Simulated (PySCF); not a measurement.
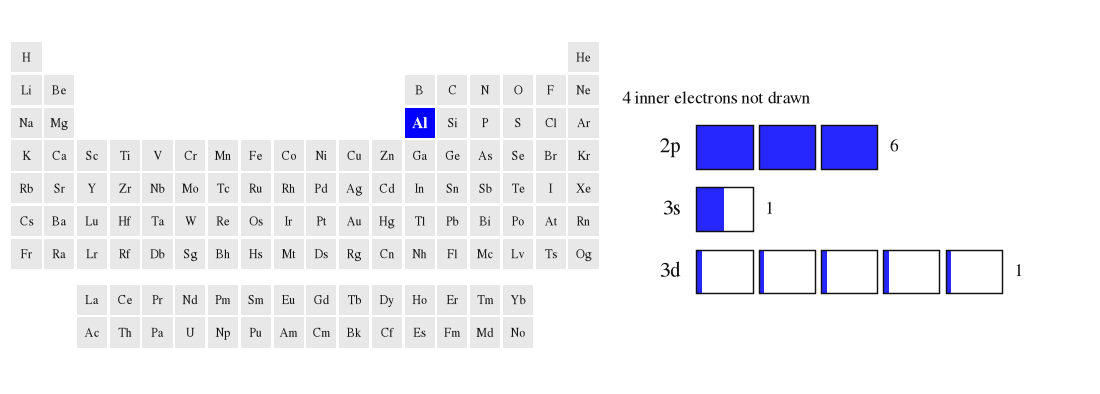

Fig. 1: Left, the place of aluminium in the periodic table; right, the outer shells of the nominal configuration: a box for each of the 2l + 1 orbitals, shaded by the share of the shell that is filled, with the electron count at the right.

Atomic calculation, with input and output: Al⁺

System: Al⁺, configuration 1s2 2s2 2p6 3s1 3d1, multiplicity 3.
Method: unrestricted revPBE, x2c-TZVPPall plus 1 even-tempered diffuse shell per l, spin-free X2C-1e, Gaussian nucleus (PySCF).

Input file:
```python
from pyscf import gto, scf, dft, mp, cc
import basis_set_exchange as bse
mol = gto.M(atom="Al 0 0 0", charge=1, spin=2, symmetry="D2h",
            basis=gto.basis.parse(bse.get_basis("x2c-TZVPPall", elements=["Al"], fmt="nwchem", augment_diffuse=1)),
            nucmod="G")
mf = dft.UKS(mol, xc="PBE_R,PBE").sfx2c1e()
mf.irrep_nelec = {'Ag': (3, 2), 'B1g': (1, 0), 'B1u': (1, 1), 'B2u': (1, 1), 'B3u': (1, 1)}
mf.kernel()
```

The script is an equivalent of what the driver set up; the driver started from orbitals of its own, so the log can be shorter than this script's would be, and it computed the properties (radii, ⟨L²⟩, response) afterwards. It held the occupations shell by shell, which the script's counts by irreducible representation don't always enforce.

Hardware: 1 CPU thread, shared host.

Log (extracts):
```
damping factor = 0
level_shift factor = 0
DIIS = <class 'pyscf.scf.diis.CDIIS'>
diis_start_cycle = 1
diis_space = 10
diis_damp = 0
SCF conv_tol = 1e-09
SCF conv_tol_grad = None
number electrons alpha = 7  beta = 5
XC functionals = PBE_R,PBE
    Y. Zhang and W. Yang.,  Phys. Rev. Lett. 80, 890 (1998)
    J. P. Perdew, K. Burke, and M. Ernzerhof.,  Phys. Rev. Lett. 77, 3865 (1996)
    J. P. Perdew, K. Burke, and M. Ernzerhof.,  Phys. Rev. Lett. 78, 1396 (1997)
cycle= 1 E= -242.135130452323  delta_E= -0.00716  |g|= 0.0187  |ddm|= 0.169
cycle= 2 E= -242.135182394412  delta_E= -5.19e-05  |g|= 0.0108  |ddm|= 0.0316
cycle= 3 E= -242.135194392265  delta_E= -1.2e-05  |g|= 0.000266  |ddm|= 0.00239
cycle= 4 E= -242.135194464511  delta_E= -7.22e-08  |g|= 6.8e-05  |ddm|= 0.000985
cycle= 5 E= -242.135194466747  delta_E= -2.24e-09  |g|= 5.51e-06  |ddm|= 0.000222
cycle= 6 E= -242.135194466764  delta_E= -1.75e-11  |g|= 1.74e-07  |ddm|= 1.29e-05
converged SCF energy = -242.135194466764  <S^2> = 2.0000209  2S+1 = 3.0000139
```

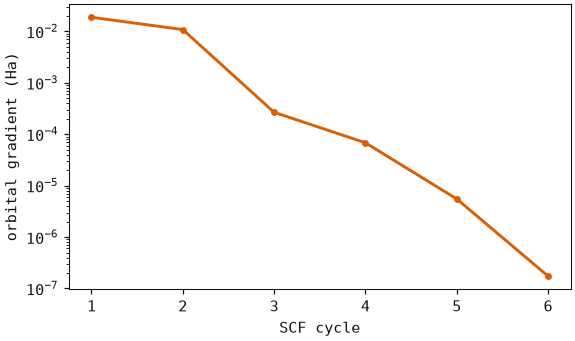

Fig. 2: Convergence: orbital gradient against the SCF cycle. The residual falls at every step. It goes from 0.019 to 1.7×10⁻⁷ in 6 steps.

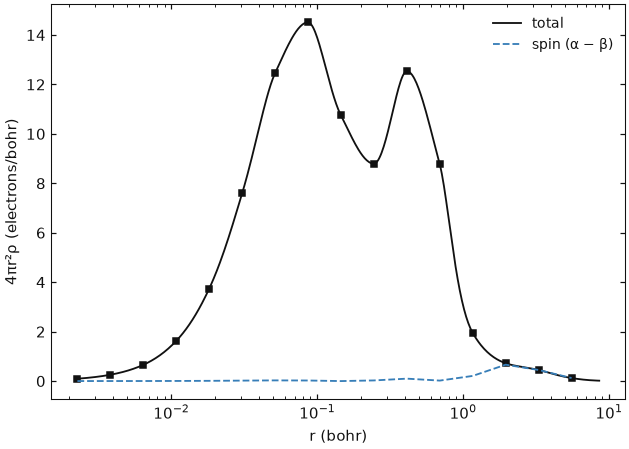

Fig. 3: Spherically averaged radial density 4πr²ρ of the mean field and its spin part; markers are the stored points, which are sparse, and the line is a monotone interpolation between them. The largest stored value is 14.5 electrons/bohr at r = 0.087 bohr. Root-mean-square radii of the shells: 1s 0.139, 2p 0.676, 2s 0.683, 3s 2.45, 3d 4.40 bohr.

Summary:

```tsv
quantity	value
outcome	converged
total energy	−242.135194 hartree
⟨S²⟩	2.000
⟨L²⟩	6.00
SCF iterations	6
CPU time	0.64 s (integrals apart)
```

Notes:

The driver held the occupations shell by shell, and empty p levels lie below the filled 3d. This is not the ground configuration of the species.
